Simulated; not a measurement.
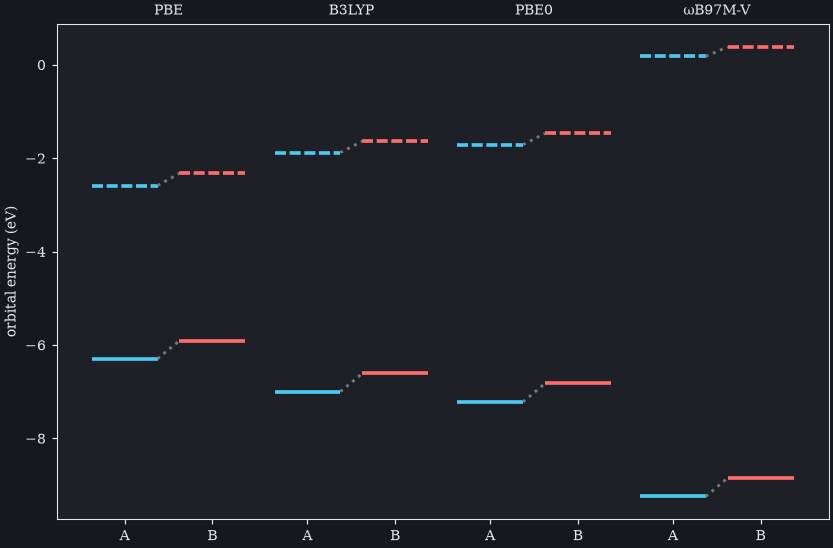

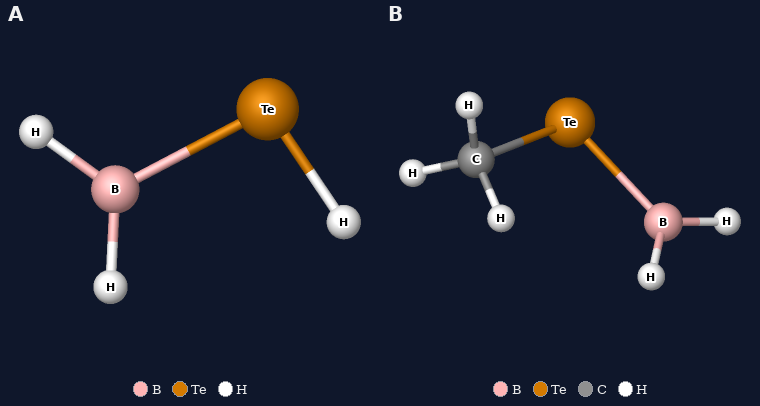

One change: A, BH₃Te (SMILES B[TeH]), becomes B, CH₅BTe (SMILES B[Te]C). H on Te is replaced by CH₃. HOMO (solid) and LUMO (dashed) computed in def2-TZVPP at PBE0-D4/def2-TZVP geometries, both minima by their frequencies, gas phase. Empty levels above zero depend strongly on the basis.

Question: What does the change do to HOMO and LUMO?

Answer: PBE: the HOMO rises by 0.39 eV, the LUMO rises by 0.26 eV, and the separation goes from 3.71 to 3.58 eV. B3LYP: the HOMO rises by 0.39 eV, the LUMO rises by 0.24 eV, and the separation goes from 5.12 to 4.97 eV. PBE0: the HOMO rises by 0.40 eV, the LUMO rises by 0.24 eV, and the separation goes from 5.51 to 5.35 eV. ωB97M-V: the HOMO rises by 0.40 eV, the LUMO rises by 0.20 eV, and the separation goes from 9.42 to 9.23 eV.

Question: Do the functionals agree on the effect?

Answer: They agree on the direction for both levels; the HOMO shift lies between 0.39 and 0.40 eV and the LUMO shift between 0.20 and 0.26 eV, while the separations themselves differ by up to 5.7 eV between functionals.

Caveats: core potentials past krypton; spin-orbit coupling is left out, and with Te it can shift these values.
